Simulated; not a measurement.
# Cs2Ti: one candidate structure

Where does Cs2Ti go from the start given, YCd2 type (P-3m1, No. 164)?

Program: an electronic-structure code. Level of theory: DFT PBE, scalar-relativistic, plane waves, PAW. These are calculated values, not measurements.

1 further run of the same task is left out (it didn't finish).

## Step 1: The system as given

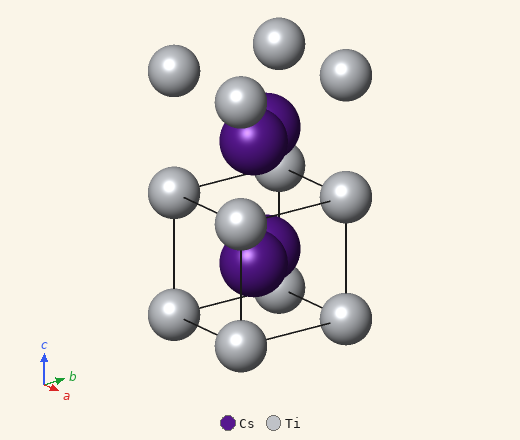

Start, viewed slightly off an axis; caesium purple, titanium light grey. 1×1×2 cells are drawn. Atoms on the faces are drawn again on the opposite ones.

Coordinates:

```
Cs Ti
1.0
     5.48413    0.00000    0.00000
    -2.74206    4.74939    0.00000
     0.00000    0.00000    3.93280
Cs Ti
2 1
Direct
  0.33333 0.66667 0.47830
  0.66667 0.33333 0.52170
  0.00000 0.00000 0.00000
```

This is candidate A: YCd2 type (P-3m1, No. 164).

## Step 2: Probe: one point at the start (candidate A)

File input.yaml:

```yaml
crystal:
  lattice:
    - [5.4841268954, 0.0, 0.0]
    - [-2.7420634477, 4.749393209, 0.0]
    - [0.0, 0.0, 3.9327983378]
  atoms:
    - { symbol: Cs, position: [0.3333333333, 0.6666666667, 0.4783] }
    - { symbol: Cs, position: [0.6666666667, 0.3333333333, 0.5217] }
    - { symbol: Ti, position: [0.0, 0.0, 0.0] }
basis:
  ecutwfc: 420
kpoints:
  mp_grid: { grid: [6, 6, 4] }
hamiltonian:
  xc: pbe
scf:
  occupations: { method: gaussian, width: 0.1 }
  lower_state_search: "off"
output:
  forces: true
  stress: true
  eigenvalues: true
```

Run with:

```console
$ dft run input.yaml --threads 1 --pin off --max-ram 2560MiB --backend cpu --events-out ev --progress --plain --runs-dir out
```

The log of the run (excerpt; [...] marks lines left out):

```text
Warning: RAYON_NUM_THREADS=1 ignored (pool sized by the plan → 1); use --threads N
[...]
Pseudopotentials: kind: paw
Pseudopotential: Cs, paw, valence charge 9, recommended cutoff 420 eV (normal), Cs.paw
Pseudopotential: Ti, paw, valence charge 12, recommended cutoff 420 eV (normal), Ti.paw
Functional definition: PBE
[...]
Crystal: 3 atoms, lattice volume = 102.435 Å³
Basis set: ecut = 420 eV, 2023 PW (Γ), exchange–correlation on 80×80×54 points (8 copies of the dense FFT grid, shifted against one another)
Bands: 19, of which v1, the nominal top of the filled ones, is band 15 counted from 1 (14 counted from 0)
Symmetry: 12 space group operations
Space group: P-3m1 (ITA 164), of the structure as read, at distance tolerance 4.7e-5 Å
[...]
Free energy (F): -13835.749619 eV
[...]
E sigma→0 (E₀):  -13835.722234 eV
Entropy (-TS):   -0.054770 eV (-18.257 meV/atom)
Fermi energy:    9.349107 eV
[...]
--- Forces (eV/Å), atoms counted from 1 ---
  atom   1  Cs    -0.00000000    -0.00000000    -0.13567697
  atom   2  Cs     0.00000000     0.00000000     0.13567697
  atom   3  Ti    -0.00000000    -0.00000000     0.00000000
[...]
--- Stress (GPa, compression-positive) ---
       10.493524       0.000000       0.000000
        0.000000      10.493524       0.000000
        0.000000       0.000000       0.681389
  P = ⅓ Tr σ = 7.2228 GPa (72.228 kbar)
--- Band table (eV; the first three rows and the last of 24) ---
  k-point 0: bands = ["-48.0698", "-24.3788", "-24.3788", "-24.2969", "-14.2497", "-13.0289", "-2.0501", "-2.0501", "-0.3674", "0.4790", "0.4790", "0.6537", "6.4160", "8.4122", "9.6427", "9.6427", "9.8748", "9.8748", "11.3269"]
[...]
```

Run time: 5.8 s. Hardware: 1 thread of Arm Neoverse N1, shared host; peak memory 0.36 GiB.

Read-out: pressure 7.2 GPa, largest force 0.14 eV/Å, gap on this mesh none (metal). With stress or forces this large, a rough relaxation on a coarse mesh goes ahead of the careful one.

(Continued in part 2 of 3.)
